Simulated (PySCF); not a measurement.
**Excited-state calculation, with input and output: C3HF5O**

- system: C3HF5O
- method: TDDFT PBE0/def2-SVPD, vertical, gas phase, core orbitals frozen in the response (PySCF 2.14.0)

The geometry comes from this level: GFN2-xTB.

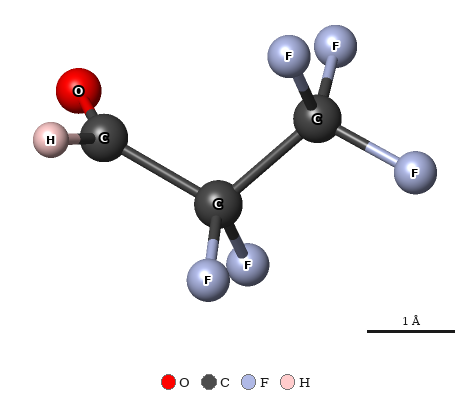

*The structure as given in the input (ball-and-stick view, seen at a tilt).*

Bond lengths as drawn: C–C 1.55 to 1.56 Å, C–F 1.33 to 1.35 Å, C–H 1.10 Å and C–O 1.18 Å.

Summary

```json
{"quantity": "outcome", "value": "converged"}
{"quantity": "total energy", "value": "−688.180341 hartree"}
{"quantity": "HOMO", "value": "−8.93 eV"}
{"quantity": "LUMO", "value": "−2.55 eV"}
{"quantity": "dipole moment", "value": "1.72 D"}
{"quantity": "mean polarisability", "value": "43.64 a.u."}
{"quantity": "lowest singlet excitation", "value": "4.02 eV"}
{"quantity": "hardware", "value": "1 CPU thread, shared host"}
{"quantity": "wall time", "value": "29 s"}
{"quantity": "peak memory", "value": "0.88 GiB"}
```

Input file
```
{"job": {"kind": "uv", "xc": "PBE0", "basis": "def2-SVPD", "nstates": 6, "ntriplets": 2}, "charge": 0, "multiplicity": 1}
O      2.206779    -0.501360    -0.069781
C      1.348075     0.015285     0.562402
C      0.073151     0.623644    -0.072748
F      0.341304     1.269293    -1.223069
F     -0.484253     1.520777     0.770171
C     -0.970218    -0.497708    -0.357237
F     -2.113678    -0.009984    -0.816635
F     -1.231492    -1.167898     0.768992
F     -0.500057    -1.366328    -1.244868
H      1.339271     0.118933     1.660245
```

The first line tells a small driver script what to run in PySCF; the rest is the geometry in Å.

Command:
```bash
OMP_NUM_THREADS=1 python <driver script> task.json out
```

Output
```
coarse grid: 10400 points
cycle   1  E = -687.7845862686  dE =  1.666e+00  |g| = 1.267e+00  |ddm| = 3.961e+00
cycle   2  E = -686.9308120909  dE =  8.538e-01  |g| = 2.532e+00  |ddm| = 3.555e+00
cycle   3  E = -688.0690763952  dE = -1.138e+00  |g| = 2.746e-01  |ddm| = 2.694e+00
cycle   4  E = -688.0797228498  dE = -1.065e-02  |g| = 1.441e-01  |ddm| = 3.492e-01
cycle   5  E = -688.0833808050  dE = -3.658e-03  |g| = 1.656e-02  |ddm| = 1.312e-01
cycle   6  E = -688.0834260887  dE = -4.528e-05  |g| = 6.232e-03  |ddm| = 2.076e-02
cycle   7  E = -688.0834328674  dE = -6.779e-06  |g| = 1.719e-03  |ddm| = 7.090e-03
final grid: 108224 points
cycle   8  E = -688.1803126977  dE = -2.141e-05  |g| = 1.239e-02  |ddm| = 6.994e-02
cycle   9  E = -688.1802286944  dE =  8.400e-05  |g| = 2.465e-02  |ddm| = 2.966e-02
cycle  10  E = -688.1803402677  dE = -1.116e-04  |g| = 1.724e-03  |ddm| = 2.101e-02
cycle  11  E = -688.1803407892  dE = -5.214e-07  |g| = 2.209e-04  |ddm| = 1.590e-03
cycle  12  E = -688.1803407969  dE = -7.742e-09  |g| = 5.256e-05  |ddm| = 3.106e-04
cycle  13  E = -688.1803407974  dE = -4.854e-10  |g| = 1.857e-05  |ddm| = 7.459e-05
```

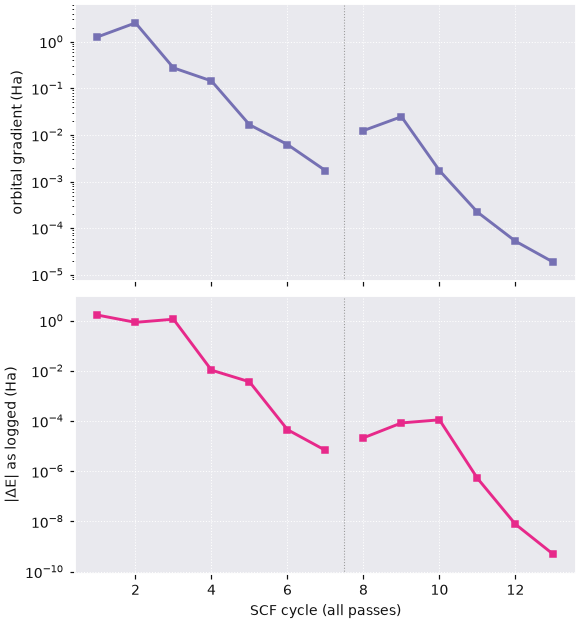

*Convergence of the self-consistent field: orbital gradient and size of the energy change against the SCF cycle. The dotted line marks the change from a coarse to the final integration grid.*

The first 7 cycles use a coarse grid, the final grid takes over at cycle 8, and the field converges after 13 cycles in all.

```
converged SCF energy = -688.1803407974

Static polarisability (au): isotropic 43.645, principal 38.998 43.480 48.456

Singlet excitations
state   eV       nm        f      main configurations
  1   4.0216    308.3   0.00047   H->L 0.98
  2   7.4736    165.9   0.01499   H-1->L 0.94
  3   8.1836    151.5   0.00792   H->L+1 0.62, H->L+2 0.35
  4   8.5684    144.7   0.02015   H->L+2 0.59, H->L+1 0.33
  5   8.7417    141.8   0.00874   H-3->L 0.45, H-4->L 0.28, H-2->L 0.18
  6   8.8543    140.0   0.01959   H-6->L 0.59, H-2->L 0.14, H-7->L 0.10

Triplet excitations (Tamm-Dancoff, eV): 3.3329 5.9094
```

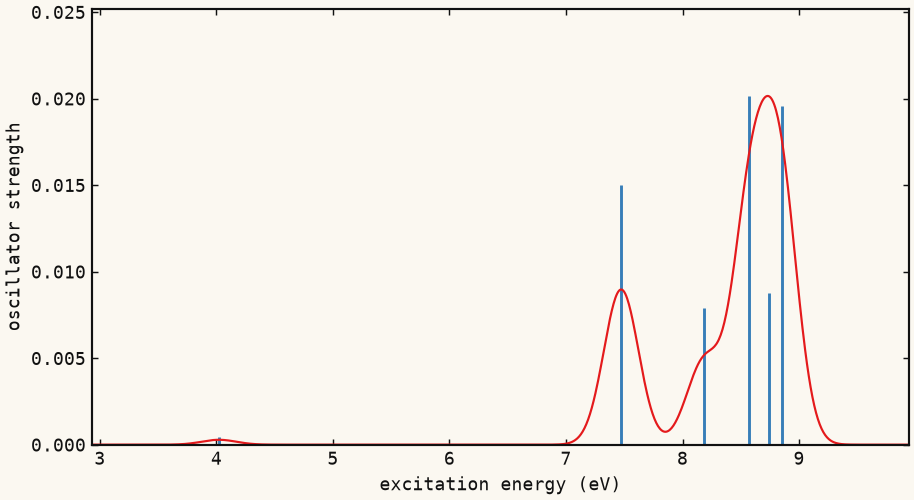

*Computed excitations as sticks (degenerate states added up, dark ones marked on the axis), with a Gaussian envelope of 0.35 eV full width at half maximum, scaled to the tallest.*

Of the 6 states the lowest lies at 4.02 eV (f = 0.000); the strongest line is at 8.57 eV, or 145 nm (f = 0.020).

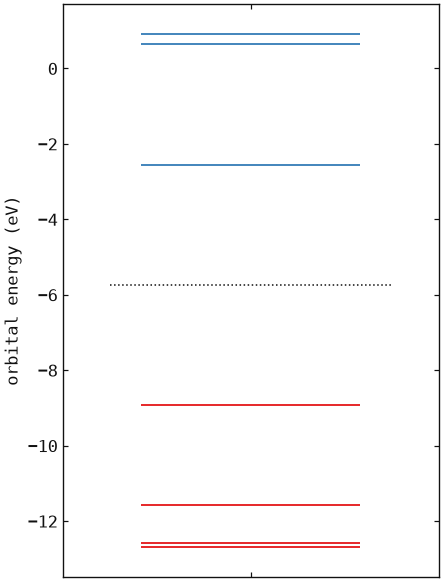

*Orbital energies near the frontier; the dotted line parts filled from empty levels, and levels within 0.02 eV of each other stand side by side.*

Highest filled −8.93 eV, lowest empty −2.55 eV, 6.38 eV apart.

Hardware used: one thread of Arm Neoverse V1. The machine was shared with other jobs.
